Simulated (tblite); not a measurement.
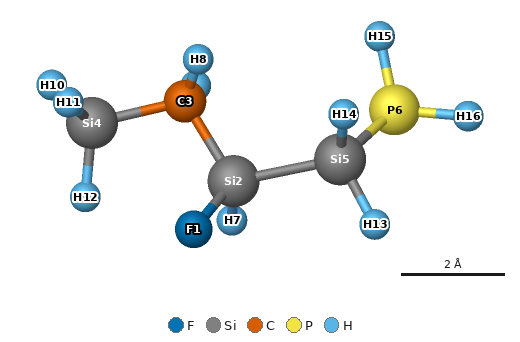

Fig. 1: The structure as given in the input (ball-and-stick view, seen at a tilt; atoms are numbered from 1 in the order of the input). Bond lengths as drawn: C–H 1.10 Å, C–Si 1.85 to 1.87 Å, F–Si 1.69 Å, H–P 1.46 to 1.47 Å, H–Si 1.45 to 1.47 Å, P–Si 2.22 Å and Si–Si 2.24 Å.

# Geometry relaxation, with input and output: CH10FPSi3 (part 1 of 4)

The run: geometry relaxation of CH10FPSi3. Method and program: GFN2-xTB geometry optimisation, gas phase (tblite 0.8.0).

It belongs to a series of runs on one base structure; here: H on Si replaced by CH2SiH3.

Output
```
step      E/eV     max force
  0    -535.77359    1.600
  1    -535.95470    1.384
  2    -536.15735    1.607
  3    -536.26834    1.444
  4    -536.41688    0.595
  5    -536.43630    0.368
  6    -536.45906    0.346
  7    -536.47517    0.445
  8    -536.49678    0.494
  9    -536.51410    0.383
 10    -536.52991    0.292
 11    -536.54435    0.280
 12    -536.55698    0.210
 13    -536.56406    0.198
 14    -536.56856    0.148
 15    -536.57189    0.146
 16    -536.57521    0.134
 17    -536.57838    0.113
 18    -536.58104    0.134
 19    -536.58370    0.153
 20    -536.58697    0.194
 21    -536.59031    0.163
 22    -536.59254    0.112
 23    -536.59376    0.075
 24    -536.59482    0.097
 25    -536.59634    0.120
 26    -536.59831    0.119
 27    -536.60023    0.100
 28    -536.60176    0.099
 29    -536.60297    0.091
 30    -536.60408    0.081
 31    -536.60509    0.062
 32    -536.60591    0.074
 33    -536.60671    0.091
 34    -536.60781    0.091
 35    -536.60918    0.097
 36    -536.61027    0.068
 37    -536.61078    0.047
 38    -536.61102    0.047
 39    -536.61131    0.043
 40    -536.61183    0.069
 41    -536.61252    0.076
 42    -536.61309    0.057
 43    -536.61342    0.043
 44    -536.61365    0.037
 45    -536.61396    0.060
 46    -536.61443    0.071
 47    -536.61501    0.059
 48    -536.61551    0.051
 49    -536.61589    0.048
 50    -536.61629    0.049
 51    -536.61691    0.064
 52    -536.61798    0.110
 53    -536.61960    0.153
 54    -536.62137    0.138
 55    -536.62270    0.073
 56    -536.62347    0.057
 57    -536.62400    0.083
 58    -536.62466    0.121
 59    -536.62550    0.124
 60    -536.62637    0.075
 61    -536.62718    0.053
 62    -536.62758    0.058
 63    -536.62886    0.111
 64    -536.63030    0.125
 65    -536.63207    0.108
 66    -536.63318    0.087
 67    -536.63357    0.096
 68    -536.63426    0.065
 69    -536.63475    0.058
 70    -536.63618    0.078
 71    -536.63739    0.069
 72    -536.63858    0.068
 73    -536.63902    0.062
 74    -536.63968    0.048
 75    -536.64021    0.051
 76    -536.64118    0.062
 77    -536.64201    0.058
 78    -536.64253    0.055
 79    -536.64274    0.037
 80    -536.64295    0.050
 81    -536.64316    0.040
 82    -536.64366    0.033
 83    -536.64381    0.028
 84    -536.64399    0.022
 85    -536.64407    0.023
 86    -536.64417    0.021
 87    -536.64427    0.025
 88    -536.64445    0.032
 89    -536.64472    0.037
 90    -536.64504    0.032
 91    -536.64526    0.023
 92    -536.64536    0.022
 93    -536.64544    0.020
 94    -536.64556    0.022
 95    -536.64579    0.028
 96    -536.64618    0.038
 97    -536.64659    0.044
 98    -536.64685    0.035
 99    -536.64700    0.032
100    -536.64713    0.036
101    -536.64738    0.039
102    -536.64776    0.047
103    -536.64816    0.052
104    -536.64838    0.035
105    -536.64845    0.015
106    -536.64847    0.021
107    -536.64850    0.014
108    -536.64853    0.014
109    -536.64858    0.018
110    -536.64863    0.015
111    -536.64866    0.009
```

Trajectory as extended XYZ (Å, eV, eV/Å), 51 of the 112 frames kept, from step=0 to step=111
```
16
Properties=species:S:1:pos:R:3:forces:R:3 step=0 energy=-535.77359
F    -0.7187   -2.1843    0.9386    0.6060   1.0350  -0.7860
Si   -0.0505   -0.9189    0.0483   -0.4040  -1.4320   0.0510
C    -1.1246    0.5876    0.1684   -0.1310   0.8370  -0.1470
Si   -2.9030    0.0002    0.2114   -0.9520  -0.0580   0.2330
Si    2.0195   -0.5137    0.7887    0.9660   0.1580   0.5610
P     2.9537    0.9335   -0.6041    0.4790   0.5950  -1.3790
H    -0.0674   -1.3425   -1.3602   -0.1660  -0.2230   0.1800
H    -0.9049    1.2263    1.0395    0.0070  -0.1680  -0.5080
H    -0.9712    1.1626   -0.7614    0.0530   0.0120   0.5760
H    -3.7767    0.9048   -0.5463    0.0470  -0.0590  -0.0250
H    -3.3522    0.0173    1.6129    0.0230  -0.0850  -0.1350
H    -2.9327   -1.3546   -0.3493   -0.2340   0.1440  -0.0010
H     2.7992   -1.7555    0.7143    0.1930   0.1800   0.0680
H     2.0616    0.0532    2.1254    0.0830  -0.0710   0.4650
H     2.5528    2.3158   -0.3116    0.8090  -1.3360   0.3490
H     4.4074    0.8771   -0.4586   -1.3800   0.4720   0.4980
16
Properties=species:S:1:pos:R:3:forces:R:3 step=2 energy=-536.15735
F    -0.6931   -2.1423    0.9050   -0.2850  -0.6460   0.3930
Si   -0.0602   -0.9646    0.0494    0.7740   1.3220  -0.4850
C    -1.1365    0.6028    0.1622   -0.2430  -0.7420   0.0380
Si   -2.9410    0.0009    0.2208    0.1230   0.1030  -0.0820
Si    2.0601   -0.5009    0.8066   -0.0140   0.3670  -0.3370
P     2.9706    0.9543   -0.6765   -0.4520  -0.5650  -0.7970
H    -0.0771   -1.3570   -1.3532   -0.1500  -0.3040  -0.0470
H    -0.9023    1.2233    1.0194    0.0710   0.0850  -0.0100
H    -0.9666    1.1703   -0.7399    0.0800   0.2910  -0.0900
H    -3.7774    0.9034   -0.5495   -0.1960   0.1030  -0.1430
H    -3.3533    0.0122    1.6103   -0.1460  -0.0850   0.2410
H    -2.9468   -1.3477   -0.3495   -0.2690   0.0610  -0.0040
H     2.8134   -1.7478    0.7187    0.3430   0.0590   0.1010
H     2.0677    0.0505    2.1531    0.1780  -0.0100   0.3190
H     2.5980    2.2466   -0.2908    0.5270  -0.4600   0.4210
H     4.3370    0.9049   -0.4300   -0.3420   0.4210   0.4830
16
Properties=species:S:1:pos:R:3:forces:R:3 step=4 energy=-536.41688
F    -0.6815   -2.1358    0.8926    0.1410   0.0380  -0.0500
Si   -0.0225   -0.9327    0.0250    0.1980   0.3650   0.1490
C    -1.1599    0.5819    0.1562    0.1590  -0.0510  -0.0640
Si   -2.9717    0.0065    0.2248    0.2430   0.0480  -0.0540
Si    2.1016   -0.4645    0.8035   -0.1690   0.0960  -0.2960
P     2.9532    0.9305   -0.8018   -0.2570  -0.5250   0.1120
H    -0.0968   -1.3932   -1.3519   -0.0580  -0.2330  -0.1100
H    -0.8970    1.2220    0.9975   -0.0840  -0.1110   0.1070
H    -0.9596    1.1937   -0.7213   -0.1450   0.0210  -0.0940
H    -3.7924    0.9101   -0.5627   -0.1960   0.1220  -0.0860
H    -3.3648    0.0015    1.6241   -0.1450  -0.0340   0.1450
H    -2.9804   -1.3366   -0.3500   -0.2550  -0.0020  -0.0180
H     2.8503   -1.7327    0.7305    0.2110   0.2550   0.1130
H     2.0873    0.0461    2.1966    0.2400  -0.0420  -0.2260
H     2.6743    2.1532   -0.2395   -0.0910   0.0610   0.2120
H     4.2521    0.9590   -0.3676    0.2070  -0.0070   0.1600
16
Properties=species:S:1:pos:R:3:forces:R:3 step=7 energy=-536.47517
F    -0.6613   -2.1254    0.8831    0.1850   0.1360  -0.0500
Si   -0.0042   -0.9086    0.0240   -0.1390  -0.2530  -0.2510
C    -1.1512    0.5811    0.1498   -0.0740   0.1360  -0.0210
Si   -2.9634    0.0134    0.2227   -0.1870   0.0410   0.0310
Si    2.0989   -0.4536    0.7833    0.0940  -0.1240   0.1470
P     2.9399    0.8947   -0.8037    0.2810   0.2920   0.1840
H    -0.1048   -1.4196   -1.3531    0.0080  -0.0550   0.1550
H    -0.9047    1.2107    1.0039   -0.0360  -0.0350   0.0500
H    -0.9729    1.2003   -0.7272   -0.0740   0.0510  -0.0400
H    -3.8098    0.9195   -0.5691    0.0400  -0.0480   0.1000
H    -3.3791   -0.0032    1.6335   -0.0140   0.0030  -0.1550
H    -3.0126   -1.3333   -0.3515   -0.1780   0.0760   0.0120
H     2.8777   -1.7025    0.7438    0.1580   0.1670   0.0600
H     2.1157    0.0414    2.1787    0.1760   0.0160  -0.1660
H     2.6762    2.1309   -0.2161   -0.1550  -0.2460  -0.0340
H     4.2480    0.9630   -0.3460   -0.0850  -0.1560  -0.0210
16
Properties=species:S:1:pos:R:3:forces:R:3 step=9 energy=-536.51410
F    -0.6281   -2.1070    0.8722    0.0110  -0.1320   0.1810
Si    0.0031   -0.9007    0.0044   -0.0990   0.0050  -0.2230
C    -1.1499    0.5878    0.1417   -0.2260  -0.0010  -0.0120
Si   -2.9687    0.0232    0.2223   -0.2100  -0.0320  -0.0020
Si    2.1012   -0.4535    0.7733    0.0430  -0.1520   0.0800
P     2.9482    0.8814   -0.7922    0.2200   0.2750  -0.1500
H    -0.1117   -1.4502   -1.3446    0.0210  -0.0490  -0.0550
H    -0.9147    1.1975    1.0145    0.0170   0.0160  -0.0660
H    -0.9918    1.2116   -0.7366   -0.0140   0.0880   0.0600
H    -3.8238    0.9252   -0.5673    0.0790  -0.0310   0.1170
H    -3.3943   -0.0072    1.6305    0.0220   0.0330  -0.1540
H    -3.0582   -1.3238   -0.3519   -0.1000   0.0990   0.0210
H     2.9185   -1.6618    0.7615    0.2180  -0.1010   0.0090
H     2.1576    0.0395    2.1497    0.0980   0.1430   0.1290
H     2.6638    2.0932   -0.1953   -0.1770  -0.0200   0.0220
H     4.2411    0.9537   -0.3262    0.0940  -0.1400   0.0440
16
Properties=species:S:1:pos:R:3:forces:R:3 step=11 energy=-536.54435
F    -0.5982   -2.0987    0.8744   -0.0140  -0.0900   0.1550
Si    0.0020   -0.8943   -0.0235   -0.0540   0.0880   0.1470
C    -1.1646    0.5924    0.1335   -0.1140  -0.1050  -0.0280
Si   -2.9870    0.0290    0.2217    0.0090  -0.0510  -0.0490
Si    2.1072   -0.4623    0.7684    0.0350  -0.0150  -0.1270
P     2.9684    0.8861   -0.7965   -0.0320  -0.0780  -0.1880
H    -0.1167   -1.4809   -1.3439    0.0030  -0.0760  -0.2570
H    -0.9220    1.1873    1.0172   -0.0030  -0.0050  -0.1330
H    -1.0088    1.2278   -0.7390   -0.0330   0.0670   0.1120
H    -3.8313    0.9293   -0.5586   -0.0480   0.1190   0.0000
H    -3.4062   -0.0082    1.6190   -0.0290   0.0420   0.0610
H    -3.1042   -1.3095   -0.3512   -0.0580  -0.0230  -0.0310
H     2.9693   -1.6356    0.7769    0.1860  -0.1960  -0.0190
H     2.1998    0.0486    2.1359    0.0270   0.1580   0.1430
H     2.6424    2.0606   -0.1743   -0.1290   0.2120   0.0970
H     4.2421    0.9375   -0.3042    0.2510  -0.0470   0.1160
16
Properties=species:S:1:pos:R:3:forces:R:3 step=13 energy=-536.56406
F    -0.5776   -2.0973    0.8856   -0.0060   0.0260   0.0560
Si   -0.0042   -0.8902   -0.0369    0.0350  -0.0880   0.1380
C    -1.1816    0.5910    0.1262    0.0570  -0.0870  -0.0310
Si   -3.0015    0.0302    0.2186    0.0140  -0.0080  -0.0270
Si    2.1157   -0.4716    0.7602    0.1200   0.0250  -0.0720
P     2.9852    0.8908   -0.8055   -0.0270  -0.0670   0.0460
H    -0.1191   -1.5050   -1.3563    0.0010   0.0260  -0.0720
H    -0.9278    1.1797    1.0112   -0.0420  -0.0280  -0.0860
H    -1.0233    1.2429   -0.7339   -0.0530   0.0120   0.0660
H    -3.8387    0.9395   -0.5513   -0.0960   0.1670  -0.0470
H    -3.4158   -0.0059    1.6135   -0.0450   0.0380   0.1380
H    -3.1399   -1.3016   -0.3530   -0.0370  -0.1110  -0.0720
H     3.0154   -1.6288    0.7862    0.0310  -0.0800  -0.0310
H     2.2307    0.0648    2.1320   -0.0290   0.0620  -0.0760
H     2.6177    2.0492   -0.1566    0.0150   0.0760   0.0060
H     4.2572    0.9213   -0.2840    0.0610   0.0370   0.0630
16
Properties=species:S:1:pos:R:3:forces:R:3 step=16 energy=-536.57521
F    -0.5740   -2.0977    0.9007   -0.0130   0.0060   0.0460
Si   -0.0010   -0.8999   -0.0311    0.0880  -0.0430  -0.0660
C    -1.1842    0.5794    0.1207   -0.0180  -0.0440  -0.0020
Si   -3.0105    0.0289    0.2150   -0.0990  -0.0010   0.0080
Si    2.1315   -0.4764    0.7523    0.0220  -0.0660   0.0330
P     2.9931    0.8919   -0.8014    0.0840   0.0760   0.0580
H    -0.1186   -1.5065   -1.3659    0.0110   0.0680   0.1150
H    -0.9343    1.1743    1.0003   -0.0280  -0.0460   0.0360
H    -1.0335    1.2485   -0.7258   -0.0120  -0.0600  -0.0460
H    -3.8485    0.9601   -0.5506    0.0290   0.0100   0.0610
H    -3.4223    0.0005    1.6224    0.0050   0.0270  -0.0640
H    -3.1550   -1.3092   -0.3612   -0.0320   0.0450  -0.0070
H     3.0336   -1.6386    0.7843   -0.0260   0.0090  -0.0250
H     2.2363    0.0792    2.1214   -0.0190   0.0090  -0.1190
H     2.6101    2.0551   -0.1531    0.0840  -0.0610  -0.0450
H     4.2696    0.9193   -0.2718   -0.0760   0.0700   0.0180
16
Properties=species:S:1:pos:R:3:forces:R:3 step=18 energy=-536.58104
F    -0.5679   -2.0942    0.9122    0.0080   0.0130   0.0200
Si    0.0097   -0.9072   -0.0325   -0.0320   0.0730   0.0150
C    -1.1872    0.5679    0.1156   -0.0700  -0.0180   0.0170
Si   -3.0243    0.0291    0.2129    0.0110  -0.0060  -0.0070
Si    2.1450   -0.4830    0.7466   -0.0530  -0.0570  -0.0290
P     3.0038    0.8938   -0.7972    0.0420   0.0170  -0.0510
H    -0.1190   -1.5074   -1.3637    0.0170   0.0100   0.0440
H    -0.9422    1.1649    0.9961   -0.0210  -0.0750   0.0440
H    -1.0435    1.2488   -0.7243    0.0120  -0.1230  -0.0520
H    -3.8555    0.9765   -0.5459    0.0570  -0.0360   0.0820
H    -3.4289    0.0063    1.6244    0.0050   0.0180  -0.0990
H    -3.1743   -1.3097   -0.3676   -0.0350   0.1020   0.0170
H     3.0499   -1.6397    0.7834   -0.0010  -0.0230  -0.0210
H     2.2438    0.0895    2.1028   -0.0120   0.0200  -0.0220
H     2.6127    2.0487   -0.1495    0.0520   0.0130  -0.0040
H     4.2701    0.9247   -0.2571    0.0220   0.0720   0.0460
16
Properties=species:S:1:pos:R:3:forces:R:3 step=20 energy=-536.58697
F    -0.5598   -2.0886    0.9247    0.0240   0.0220  -0.0070
Si    0.0168   -0.9093   -0.0330   -0.1340   0.0860   0.1110
C    -1.1956    0.5557    0.1117   -0.0240  -0.0010   0.0260
Si   -3.0372    0.0295    0.2103    0.1160   0.0130  -0.0150
Si    2.1546   -0.4938    0.7383   -0.0380   0.0450  -0.0950
P     3.0188    0.8969   -0.7965   -0.0090  -0.0680  -0.0830
H    -0.1180   -1.5084   -1.3575    0.0150  -0.0480  -0.0530
H    -0.9523    1.1488    0.9960   -0.0230  -0.0540   0.0200
H    -1.0531    1.2389   -0.7274    0.0210  -0.1230  -0.0250
H    -3.8583    0.9901   -0.5344    0.0140   0.0060   0.0290
H    -3.4356    0.0134    1.6182   -0.0230   0.0020  -0.0050
H    -3.1981   -1.3019   -0.3729   -0.0440   0.0290  -0.0140
H     3.0672   -1.6415    0.7812    0.0100  -0.0540  -0.0170
H     2.2517    0.1013    2.0813   -0.0120   0.0130   0.0410
H     2.6190    2.0422   -0.1459    0.0030   0.0790   0.0240
H     4.2723    0.9357   -0.2380    0.1040   0.0530   0.0620
16
Properties=species:S:1:pos:R:3:forces:R:3 step=22 energy=-536.59254
F    -0.5543   -2.0837    0.9388    0.0130  -0.0110   0.0060
Si    0.0154   -0.9087   -0.0259   -0.0720  -0.0190   0.0290
C    -1.2045    0.5430    0.1108    0.0340   0.0200   0.0270
Si   -3.0428    0.0299    0.2071    0.0450   0.0150   0.0080
Si    2.1612   -0.5029    0.7257    0.0100   0.0980  -0.0530
P     3.0347    0.8994   -0.7971    0.0350  -0.0120  -0.0220
H    -0.1146   -1.5072   -1.3526    0.0070  -0.0560  -0.0330
H    -0.9636    1.1302    0.9978   -0.0140   0.0310   0.0180
H    -1.0594    1.2179   -0.7329    0.0340  -0.0500  -0.0110
H    -3.8580    1.0037   -0.5203   -0.0150   0.0430  -0.0250
H    -3.4421    0.0214    1.6114   -0.0350  -0.0210   0.0670
H    -3.2200   -1.2932   -0.3796   -0.0490  -0.0410  -0.0450
H     3.0784   -1.6504    0.7754   -0.0330  -0.0070  -0.0140
H     2.2533    0.1134    2.0618   -0.0050  -0.0290   0.0290
H     2.6269    2.0449   -0.1455   -0.0170   0.0220  -0.0090
H     4.2818    0.9512   -0.2186    0.0590   0.0170   0.0270
16
Properties=species:S:1:pos:R:3:forces:R:3 step=24 energy=-536.59482
F    -0.5547   -2.0844    0.9440    0.0000  -0.0360   0.0230
Si    0.0105   -0.9100   -0.0209    0.0430  -0.0590  -0.0500
C    -1.2049    0.5403    0.1132    0.0120   0.0090   0.0200
Si   -3.0411    0.0301    0.2068   -0.0650  -0.0080   0.0220
Si    2.1623   -0.5000    0.7197    0.0000   0.0360   0.0050
P     3.0414    0.9009   -0.7981    0.0760   0.0600   0.0090
H    -0.1125   -1.5076   -1.3525   -0.0030  -0.0380   0.0250
H    -0.9671    1.1276    0.9998    0.0030   0.0640   0.0160
H    -1.0573    1.2065   -0.7356    0.0370  -0.0010  -0.0080
H    -3.8570    1.0091   -0.5173    0.0090   0.0160  -0.0110
H    -3.4448    0.0226    1.6128   -0.0160  -0.0270   0.0200
H    -3.2256   -1.2931   -0.3840   -0.0380   0.0040  -0.0230
H     3.0750   -1.6557    0.7712   -0.0650   0.0480  -0.0160
H     2.2499    0.1146    2.0590    0.0030  -0.0420   0.0010
H     2.6294    2.0501   -0.1484   -0.0050  -0.0320  -0.0380
H     4.2888    0.9579   -0.2135    0.0060   0.0050   0.0050
```

Cost: the GFN2-xTB geometry optimisation behind this (16 atoms in its input) took 0.85 s (wall time) on one thread of Arm Neoverse V2, with a peak memory of 0.18 GiB. The host was shared with other jobs, which can slow a run.
